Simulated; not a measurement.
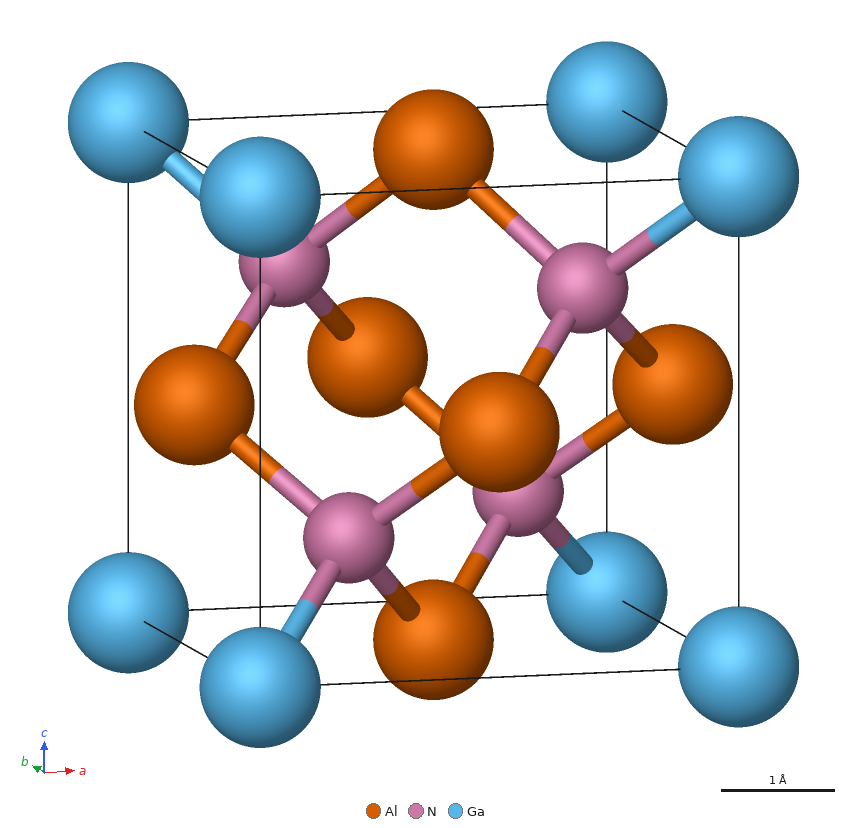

Figure: ball-and-stick view slightly off an axis. The parallelepiped is the conventional unit cell.

Al₃GaN₄, space group P-43m (No. 215), a = 4.40 Å, b = 4.40 Å, c = 4.40 Å, α = 90.00°, β = 90.00°, γ = 90.00°.

Setup: unnamed code, difference of finished runs, DFT, r2SCAN, plane waves, PAW; a basis cut at 500 eV.

### Metal or not?

An insulator at this level, with a gap of 4.00 eV.

The initial geometry was a structure type filled with these elements by a generator (whether the compound takes this form wasn't checked). Earlier steps of the study, as a rule a relaxation of our own, may have changed the cell and positions, so they can lie some per cent off the listed ones. It was the input of a calculation with the program.
